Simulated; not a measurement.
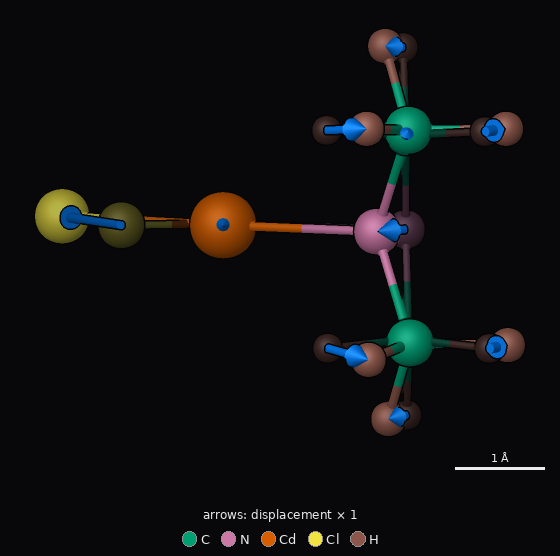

This is a relaxation of C2H6CdClN (coarse preliminary run). The starting structure is drawn faded, the final one solid; blue arrows show the displacements, at their true length. The two geometries are superimposed by the best rigid fit.

The picture is a ball-and-stick view, seen from a free direction.

The start comes from a force field.

All numbers below come from an electronic-structure code, RKS PBE-D4/def2-SVP. (force threshold 0.03 eV/Å; at most 200 steps)

Which element moves most?

Chlorine: up to 1.67 Å, against 0.68 Å for hydrogen.

What happened in the run?

The atom that moves furthest after the best rigid fit is the Cl atom (1.67 Å). By element the largest moves are Cl 1.67 Å, H 0.68 Å, Cd 0.51 Å, N 0.39 Å, C 0.12 Å. Near-neighbour distances that change, for instance: Cd–Cl 1.311 → 2.300 Å, Cd–N 2.463 → 2.028 Å, C–H 1.155 → 1.110 Å, C–N 1.407 → 1.450 Å. Among the angles between lasting bonds that change: N–Cd–Cl 118.1° → 173.3°, C–N–Cd 109.0° → 118.1°, C–N–Cd 109.9° → 118.1°. Over 13 geometry steps the energy falls by 903.0 kcal/mol. Largest force component: 110 eV/Å at the start, 0.011 eV/Å at the end.

Time and hardware: the run behind this (11 atoms in its input) needed 23 s of wall time on 4 threads of Arm Neoverse V2. The command was `dft run in.yaml --threads 4 --pin off --events-out ev --progress --plain --max-ram 11315MiB`. The host was shared, so the time is rough. The program was a development build.
